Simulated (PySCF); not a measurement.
# C6H5F2N (SMILES FC(F)c1ccccn1): what the fields show

Input file:

```
{"job": {"kind": "nmr", "xc": "PBE0", "basis": "pcSseg-1"}, "charge": 0, "multiplicity": 1}
F      2.624331    -1.235718    -0.443477
C      2.189119     0.006526    -0.108170
F      2.695065     0.250636     1.128650
C      0.682069     0.065583    -0.095649
C     -0.053019    -0.772773     0.732571
C     -1.434841    -0.669971     0.699020
C     -2.014261     0.256806    -0.152418
C     -1.182563     1.043831    -0.936527
N      0.134692     0.953404    -0.911628
H      2.623840     0.729987    -0.811623
H      0.449397    -1.477281     1.376420
H     -2.045973    -1.301349     1.326688
H     -3.085493     0.367927    -0.208364
H     -1.583043     1.781920    -1.617659
```

Run with:

```sh
OMP_NUM_THREADS=1 python probes_run.py task.json out
```

Geometry: GFN2-xTB.

Theory: PBE0/pcSseg-1, SCF density, gas phase, non-relativistic (PySCF).

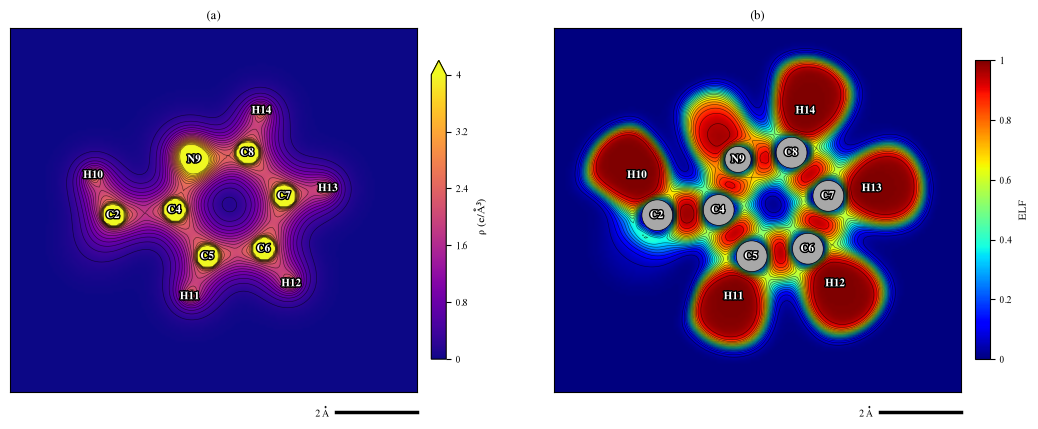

Figure 1. (a) total electron density; (b) electron localisation function on the plane of atoms C4, C5 and H11. Grey discs cover the atomic cores in the ELF map.

Read the bonding off the picture.

Answer.
- The plane passes through C, N and H nuclei.
- C–N (1.32 Å): ρ is about 2.5 e/Å³ halfway; the ELF peaks at about 0.90 between the atoms; a covalent bond.
- C–C (1.39 Å): ρ at the midpoint is about 2.1 e/Å³; the ELF peaks at about 0.95 between the atoms (a covalent bond).
- C–H (1.08 Å): ρ is about 2.1 e/Å³ halfway; the ELF climbs to about 1 towards the hydrogen, as it does in any bond to H: a covalent bond by its length.
- C–C (1.51 Å): ρ at the midpoint is about 1.8 e/Å³; the ELF peaks at about 1 between the atoms; a shared electron pair.
- The ELF also peaks beside N9, away from the bonds: lone-pair regions.

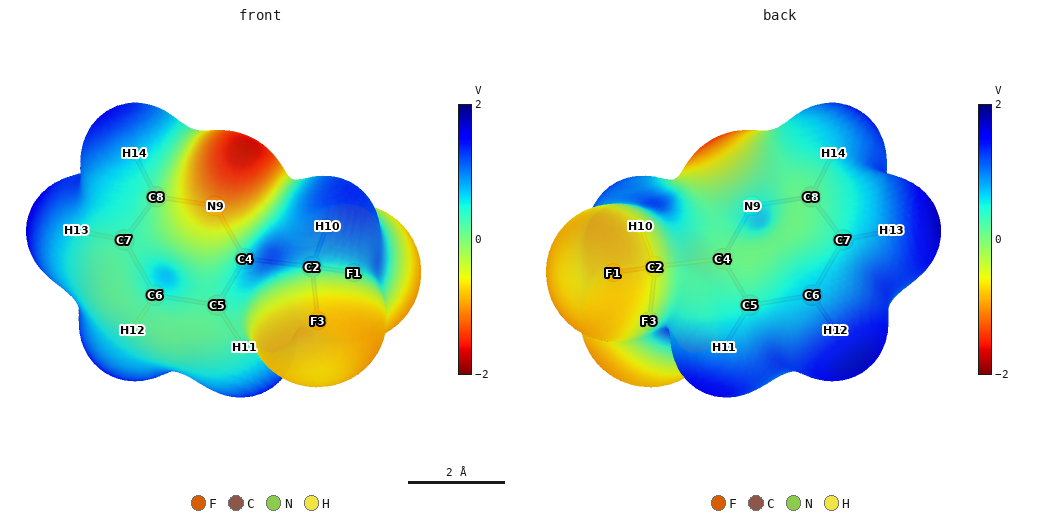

Figure 2. The electrostatic potential painted on the density surface at 0.004 e/bohr³, seen from the front and from behind; the colour scale runs from red (negative) to blue (positive).

Where is the surface potential most negative and most positive?

Answer. The most negative region (about −1.7 V) lies over N9, the most positive (about +1.7 V) over H12 and H13. N9 is a likely acceptor of a hydrogen bond.

The PBE0/pcSseg-1 NMR shielding run behind this (14 atoms in its input) needed 78 s of wall time on one thread (processor not recorded).
